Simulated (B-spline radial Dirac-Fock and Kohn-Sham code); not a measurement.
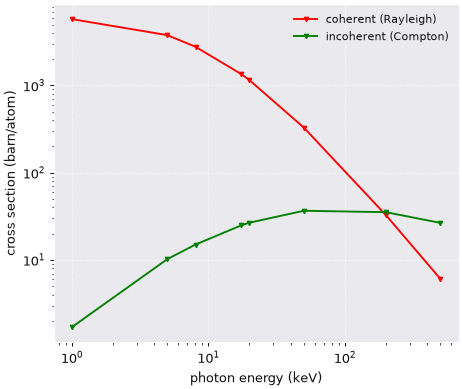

Coherent and incoherent photon scattering cross sections against photon energy, computed at the marked points and joined by straight lines. System: the americium atom ([Rn] 5f9), which is not the ground configuration. Method: Thomson × f² and Klein–Nishina × S on Dirac–Fock densities, without anomalous dispersion (computed with a B-spline radial code).

**Where does Compton scattering overtake Rayleigh scattering?**

Between 50.0 keV and 200 keV.

**What are the two cross sections at 50.00 keV?**

Coherent 330 b, incoherent 36.7 b.
